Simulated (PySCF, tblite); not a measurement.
**C2H10AlAs: dynamics, then NMR shifts on frames**

Aim: move C2H10AlAs (`[H][As@OH24+]([H])(C)[AlH2-][CH3]`) away from its starting geometry and see how NMR shifts follow the geometry.

Computed with tblite 0.8.0 and PySCF 2.14.0, with density-fitted response routines of our own, on a single molecule in the gas phase. Atoms count from 0, in the outputs and in this text.

## 1. Starting geometry

14 atoms, charge 0, multiplicity 1; geometry from: GFN2-xTB.

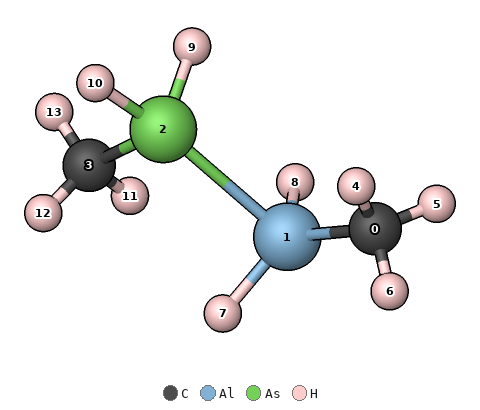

As it starts; carbon dark grey, aluminium light blue, arsenic green, hydrogen pink, atoms numbered.

## 2. Thermal motion with GFN2-xTB

The job: settings as JSON, then the geometry in Å.

```
{"job": {"kind": "md", "xc": "GFN2-xTB", "basis": "xTB", "temperature": 300, "steps": 2000, "every": 50, "frames": 5}, "charge": 0, "multiplicity": 1}
C     -2.728673     0.181956     0.344765
Al    -1.008196    -0.664967    -0.180132
As     0.903074     0.831410     0.857603
C      2.328133    -0.170549    -0.020739
H     -2.602269     1.126805     0.894264
H     -3.329189    -0.468349     0.994414
H     -3.363554     0.415606    -0.519067
H     -0.383242    -0.576038    -1.616522
H     -0.383929    -1.844791     0.660535
H      1.085970     0.245941     2.219655
H      1.730381     2.031809     1.241916
H      1.922766    -1.148772    -0.292704
H      2.622467     0.341246    -0.938586
H      3.205585    -0.301780     0.612458
```

Method: GFN2-xTB Langevin dynamics, gas phase.

The run is started by

```
$ OMP_NUM_THREADS=1 python probes_run.py task.json out
```

This one command runs all jobs of the session in turn.

Log:

```text
t/fs     T/K      E/eV
    0.0   232.4   -348.18512
   25.0   195.6   -347.94005
   50.0   175.6   -347.69496
   75.0   205.1   -347.83119
  100.0   230.8   -347.85227
  125.0   227.9   -347.76801
  150.0   309.6   -347.93890
  175.0   228.4   -347.77239
  200.0   245.4   -347.60336
  225.0   307.2   -347.60440
  250.0   331.2   -347.55384
  275.0   232.4   -347.63976
  300.0   335.0   -347.91148
  325.0   320.3   -347.88751
  350.0   277.1   -347.73905
  375.0   293.5   -347.60082
  400.0   397.0   -347.70699
  425.0   423.4   -347.55803
  450.0   465.0   -347.64676
  475.0   416.2   -347.54049
  500.0   376.9   -347.62921
  525.0   444.9   -347.77080
  550.0   352.7   -347.67156
  575.0   308.0   -347.77243
  600.0   384.0   -347.79011
  625.0   325.6   -347.78342
  650.0   249.8   -347.66819
  675.0   310.5   -347.72432
  700.0   278.7   -347.59508
  725.0   299.8   -347.77387
  750.0   306.0   -347.70743
  775.0   332.2   -347.87972
  800.0   232.4   -347.73013
  825.0   232.3   -347.47522
  850.0   307.5   -347.75449
  875.0   310.1   -347.73503
  900.0   281.7   -347.79688
  925.0   326.8   -347.74324
  950.0   326.3   -347.74260
  975.0   345.5   -347.72781
 1000.0   290.4   -347.69271
```

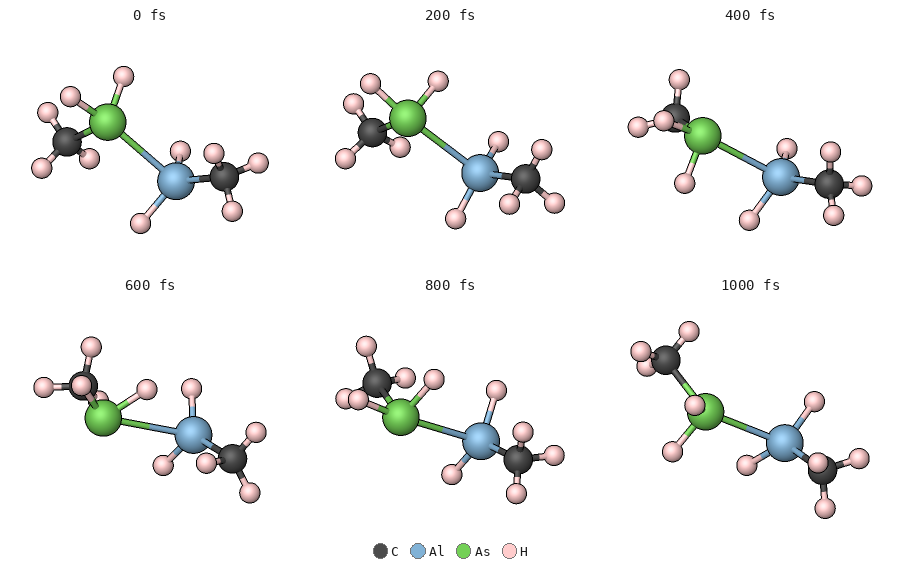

Frames of the run.

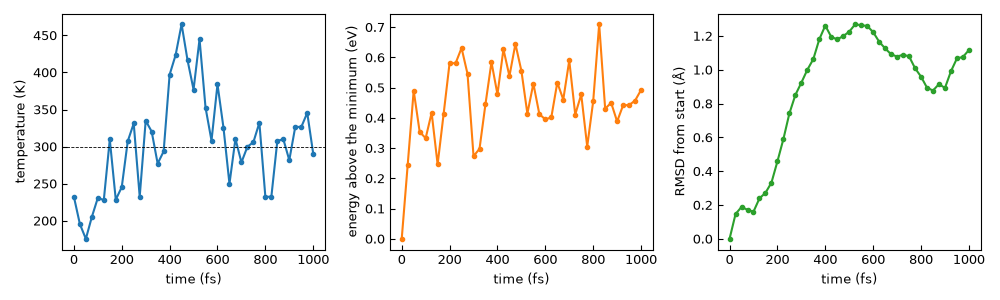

Temperature, potential energy and distance from the start.

Positions (Å) and forces (eV/Å) at 1000 fs:

```xyz
14

C    -2.382   -0.093   -0.062    0.497   -1.780    0.359
Al   -0.620   -1.113    0.352   -0.900   -0.139    0.566
As    1.201    0.778    0.549   -0.591   -0.184    0.068
C     2.829    0.762    1.613    0.635    0.123   -0.789
H    -2.609    0.940    0.102   -0.018    0.591    0.063
H    -3.099   -0.701    0.552    0.367    0.416   -0.044
H    -2.686   -0.369   -1.074    0.010    0.233   -0.354
H     0.528   -1.694   -0.567   -0.091   -0.134   -0.216
H    -0.730   -2.054    1.714    0.163    0.570   -0.564
H     0.968    2.256    0.641    0.098    0.098   -0.152
H     1.790    0.827   -0.805    0.080    0.227   -0.141
H     3.614    0.066    1.294   -0.295    0.084   -0.198
H     3.226    1.767    1.645    0.274    0.167    0.077
H     2.529    0.465    2.579   -0.228   -0.271    1.325
```

## 3. Nuclear shieldings: 250 fs, PBE0/pcSseg-1

The job: settings as JSON, then the geometry in Å.

```
{"job": {"kind": "nmr", "xc": "PBE0", "basis": "pcSseg-1", "pop": false}, "charge": 0, "multiplicity": 1}
C     -2.992100    -0.188200    -0.060400
Al    -1.055100    -0.925800    -0.048700
As     0.722000     0.903500     0.806300
C      1.982400    -0.352800     0.095900
H     -3.412900    -0.560900     0.910900
H     -3.728700    -0.257500    -0.822700
H     -2.994400     0.862800     0.168600
H     -0.553100    -0.943100    -1.623700
H     -0.608900    -1.762000     1.165800
H      0.497200     0.352600     2.199200
H      1.747800     1.932100     1.445100
H      1.515000    -1.328900    -0.094000
H      2.355500     0.108500    -0.804300
H      2.817200    -0.346900     0.820700
```

Level: GIAO PBE0/pcSseg-1 NMR shielding, non-relativistic, gas phase.

Log:

```text
coarse grid: 48768 points
cycle   1  E = -2559.6513026200  dE = -9.344e-01  |g| = 8.223e-01  |ddm| = 3.200e+00
cycle   2  E = -2559.6217914619  dE =  2.951e-02  |g| = 7.644e-01  |ddm| = 1.028e+00
cycle   3  E = -2559.7205422940  dE = -9.875e-02  |g| = 1.205e-01  |ddm| = 6.973e-01
cycle   4  E = -2559.7242291768  dE = -3.687e-03  |g| = 2.543e-02  |ddm| = 1.241e-01
cycle   5  E = -2559.7243435478  dE = -1.144e-04  |g| = 4.460e-03  |ddm| = 1.925e-02
cycle   6  E = -2559.7243471912  dE = -3.643e-06  |g| = 1.271e-03  |ddm| = 5.654e-03
final grid: 101104 points
cycle   7  E = -2559.7242293138  dE =  7.288e-08  |g| = 1.498e-03  |ddm| = 3.249e-03
cycle   8  E = -2559.7242289877  dE =  3.261e-07  |g| = 1.923e-03  |ddm| = 3.254e-03
cycle   9  E = -2559.7242298900  dE = -9.023e-07  |g| = 9.712e-05  |ddm| = 1.719e-03
cycle  10  E = -2559.7242298928  dE = -2.783e-09  |g| = 3.330e-05  |ddm| = 1.495e-04
cycle  11  E = -2559.7242298930  dE = -1.564e-10  |g| = 2.095e-06  |ddm| = 2.341e-05
converged SCF energy = -2559.7242298930

GIAO shielding tensors (ppm)
atom      isotropic    diamagn.    paramagn.     s11        s22        s33       span
  0 C      194.684     249.568     -54.884    179.713    193.785    210.553     30.840
  1 Al     344.797     794.719    -449.921    277.159    354.159    403.073    125.914
  2 As    1685.637    2879.945   -1194.308   1380.548   1692.384   1983.980    603.432
  3 C      186.822     249.519     -62.697    168.575    189.087    202.803     34.229
  4 H       31.414      28.278       3.137     26.973     29.360     37.909     10.936
  5 H       32.281      29.665       2.616     28.108     28.457     40.277     12.170
  6 H       32.801      31.916       0.885     28.168     31.274     38.960     10.792
  7 H       25.447      28.816      -3.369     21.722     26.081     28.538      6.815
  8 H       26.697      30.244      -3.548     22.422     27.143     30.526      8.104
  9 H       27.771      31.057      -3.286     20.756     23.570     38.988     18.232
 10 H       26.406      27.991      -1.585     19.897     22.213     37.108     17.211
 11 H       29.551      29.496       0.056     23.668     28.146     36.840     13.172
 12 H       31.157      30.258       0.899     25.626     28.227     39.618     13.992
 13 H       29.078      27.987       1.091     21.376     27.223     38.634     17.257
```

Run time: 36 s. Hardware: 1 thread, shared host.

The references, computed at this level on geometries of the same kind, shield at (ppm): ¹H TMS 31.72, ¹³C TMS 186.9, ²⁷Al AlH4- 490.0, ⁷⁵As AsH3 1989. Their shielding less the atom's gives the shift. The references are single molecules in the gas phase. Shifts against hydride references such as AlH4− lie on their own scale. Each atom is listed at this fixed geometry, with no averaging over motion; a spectrum would average atoms that exchange fast.

```
atoms                               environment  σ (ppm)  δ (ppm)
   C3                  carbon bonded to As, 3 H    186.8      0.1
   C0                  carbon bonded to Al, 3 H    194.7     -7.8
   H7  hydrogen on an aluminium bonded to C, As    25.45     6.27
  H10    hydrogen on an arsenic bonded to C, Al    26.41     5.31
   H8  hydrogen on an aluminium bonded to C, As    26.70     5.02
   H9    hydrogen on an arsenic bonded to C, Al    27.77     3.95
  H13         hydrogen on a carbon bonded to As    29.08     2.64
  H11         hydrogen on a carbon bonded to As    29.55     2.17
  H12         hydrogen on a carbon bonded to As    31.16     0.56
   H4         hydrogen on a carbon bonded to Al    31.41     0.30
   H5         hydrogen on a carbon bonded to Al    32.28    -0.56
   H6         hydrogen on a carbon bonded to Al    32.80    -1.08
  Al1            aluminium bonded to C, As, 2 H    344.8    145.2
  As2              arsenic bonded to C, Al, 2 H     1686      303
```

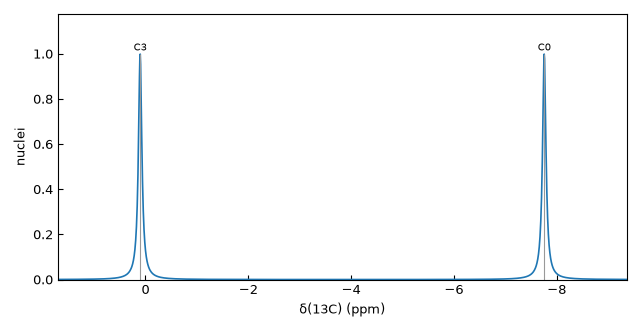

¹³C lines at the computed shifts, without couplings. Lines are broadened to a width of 0.08 ppm (Lorentzian).

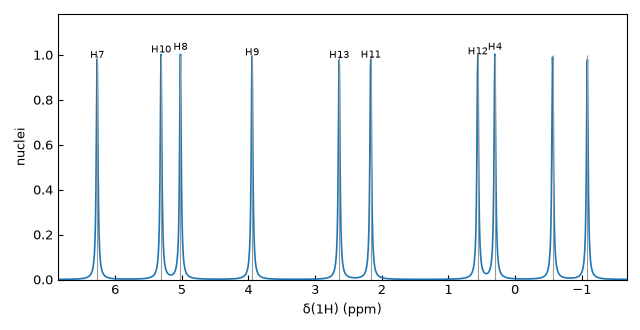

¹H lines at the computed shifts, without couplings. Lines are broadened to a width of 0.03 ppm (Lorentzian).

## 4. NMR shieldings: 425 fs, PBE0/pcSseg-1

The job: settings as JSON, then the geometry in Å.

```
{"job": {"kind": "nmr", "xc": "PBE0", "basis": "pcSseg-1", "pop": false}, "charge": 0, "multiplicity": 1}
C     -2.763800    -0.094100     0.217700
Al    -1.123900    -1.059900    -0.007900
As     0.768700     0.815300     0.294400
C      2.343600    -0.309700     0.721800
H     -3.606800    -0.674000     0.167600
H     -2.714700     0.261000    -0.763400
H     -2.988600     0.782600     0.790300
H     -0.696100    -1.309200    -1.463800
H     -0.383500    -1.869100     1.261400
H      1.473800     2.161300     0.779700
H      1.278900     1.242200    -1.131800
H      2.058200    -1.247900     0.305100
H      3.233600     0.052900     0.283400
H      2.428400    -0.461500     1.794000
```

Level: GIAO PBE0/pcSseg-1 NMR shielding, non-relativistic, gas phase.

Log:

```text
coarse grid: 48768 points
cycle   1  E = -2559.6550395299  dE = -8.720e-01  |g| = 8.488e-01  |ddm| = 3.215e+00
cycle   2  E = -2559.6298986014  dE =  2.514e-02  |g| = 7.865e-01  |ddm| = 1.019e+00
cycle   3  E = -2559.7321397158  dE = -1.022e-01  |g| = 1.082e-01  |ddm| = 6.723e-01
cycle   4  E = -2559.7349052341  dE = -2.766e-03  |g| = 2.496e-02  |ddm| = 1.148e-01
cycle   5  E = -2559.7350669891  dE = -1.618e-04  |g| = 5.918e-03  |ddm| = 2.527e-02
cycle   6  E = -2559.7350759095  dE = -8.920e-06  |g| = 1.487e-03  |ddm| = 6.104e-03
final grid: 101104 points
cycle   7  E = -2559.7350876025  dE =  1.479e-07  |g| = 1.701e-03  |ddm| = 2.810e-03
cycle   8  E = -2559.7350872450  dE =  3.575e-07  |g| = 2.043e-03  |ddm| = 3.161e-03
cycle   9  E = -2559.7350883237  dE = -1.079e-06  |g| = 1.094e-04  |ddm| = 1.745e-03
cycle  10  E = -2559.7350883264  dE = -2.644e-09  |g| = 1.945e-05  |ddm| = 1.017e-04
cycle  11  E = -2559.7350883264  dE = -8.367e-11  |g| = 3.008e-06  |ddm| = 1.706e-05
converged SCF energy = -2559.7350883264

GIAO shielding tensors (ppm)
atom      isotropic    diamagn.    paramagn.     s11        s22        s33       span
  0 C      210.715     249.874     -39.159    199.360    211.999    220.787     21.426
  1 Al     380.823     795.625    -414.802    328.110    386.592    427.766     99.656
  2 As    1712.592    2879.391   -1166.799   1494.446   1719.446   1923.885    429.439
  3 C      185.673     250.837     -65.164    176.937    183.966    196.116     19.179
  4 H       34.483      30.537       3.946     29.411     30.069     43.968     14.558
  5 H       33.887      32.417       1.470     28.771     32.576     40.315     11.544
  6 H       32.722      30.535       2.186     27.359     30.224     40.582     13.223
  7 H       27.228      30.307      -3.080     23.553     26.629     31.501      7.948
  8 H       26.133      28.722      -2.589     22.201     26.735     29.462      7.261
  9 H       26.397      28.149      -1.752     19.871     22.101     37.218     17.346
 10 H       27.162      30.181      -3.019     21.382     21.918     38.186     16.803
 11 H       31.161      31.877      -0.715     24.807     29.856     38.820     14.013
 12 H       30.965      30.043       0.922     24.203     28.302     40.391     16.188
 13 H       30.781      29.805       0.976     25.806     27.532     39.006     13.200
```

It took 37 s on 1 thread, shared host.

In short: δ C3 1.3, C0 -23.8, Al1 109.1, As2 276, H8 5.58, H9 5.32 ppm.

(Part 1 of 2 ends here.)
